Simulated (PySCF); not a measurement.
## Run report: Si2H3OF2, EPR calculation

Si2H3OF2, multiplicity 2, computed with UKS BHandHLYP, IGLO-III on F O Si, pcH-1 on H, non-relativistic, mean-field spin-orbit, GIAO (PySCF 2.14.0).

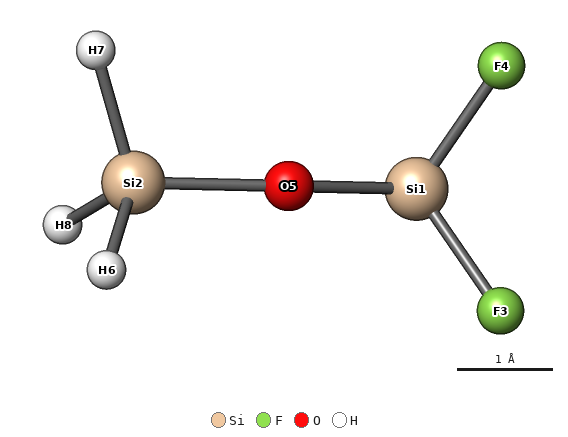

**Figure 1.** The structure (ball-and-stick view, seen at a tilt; atoms are numbered from 1 in the order of the input). Bond lengths as drawn: F–Si 1.61 Å, H–Si 1.49 Å and O–Si 1.63 to 1.67 Å.

### Results in brief

```csv
quantity,value
outcome,converged
total energy,−855.906767 hartree
⟨S²⟩,0.752
isotropic g,2.0007
hardware,"1 CPU thread, shared host"
wall time,36 s
peak memory,0.74 GiB
```

### The input
```
{"job": {"kind": "epr", "xc": "BHandHLYP"}, "charge": 0, "multiplicity": 2}
Si    -1.491182    -0.539132     0.898814
Si     1.317723     0.261775    -0.465537
F     -2.444086    -1.484129     0.001345
F     -2.398390     0.719483     1.346377
O     -0.268820     0.002361    -0.028158
H      1.441287     0.042372    -1.931997
H      1.692383     1.660976    -0.119253
H      2.197108    -0.692223     0.270498
```

The first line tells a small driver script what to run in PySCF; the rest is the geometry in Å.

Launch command:
```bash
OMP_NUM_THREADS=1 python <driver script> task.json out
```

### Log
```
UKS, coarse grid
  cycle   1  E = -855.74377636  |g| = 6.89e-01
  cycle   2  E = -855.67972419  |g| = 8.56e-01
  cycle   3  E = -855.90556999  |g| = 4.56e-02
  cycle   4  E = -855.90636846  |g| = 3.47e-02
  cycle   5  E = -855.90677957  |g| = 7.93e-03
  cycle   6  E = -855.90681126  |g| = 1.73e-03
  cycle   7  E = -855.90681471  |g| = 4.51e-04
UKS, final grid
  cycle   1  E = -855.90676738  |g| = 3.29e-04
  cycle   2  E = -855.90676741  |g| = 3.79e-04
  cycle   3  E = -855.90676745  |g| = 6.37e-05
  cycle   4  E = -855.90676746  |g| = 2.60e-05
E = -855.90676746 Eh   <S^2> = 0.7518 (exact 0.7500)
g shifts (ppm)      1          2          3
  rmc          -224       -224       -224
  gc            113        107         50
  oz_so       -2323      -1697       -289
  total       -2434      -1814       -463
hyperfine (MHz)  atom isotope    a_iso     a_fc   dipolar eigenvalues
    0  29Si   -1358.83   -1359.89   -117.94     58.64     59.29
    1  29Si       1.42       1.41     -1.74      0.66      1.08
    2   19F     378.42     377.65   -128.52   -123.21    251.73
    3   19F     376.53     375.76   -128.17   -122.87    251.03
    4   17O     -72.22     -72.23    -27.38     13.16     14.21
    5    1H       3.81       3.81     -1.09     -0.90      1.99
    6    1H       0.53       0.53     -1.19     -1.01      2.20
    7    1H      -1.11      -1.11     -1.67     -1.36      3.03
```

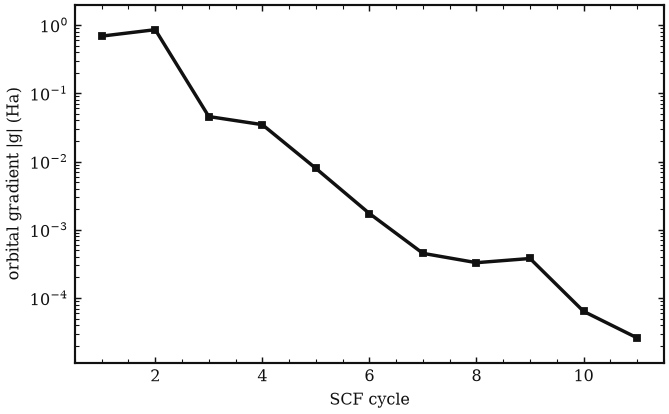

**Figure 2.** Convergence of the self-consistent field: orbital gradient |g| against the SCF cycle. All cycles printed in the log are drawn one after another.

Hardware: one thread of Arm Neoverse V2. The machine was shared with other jobs.
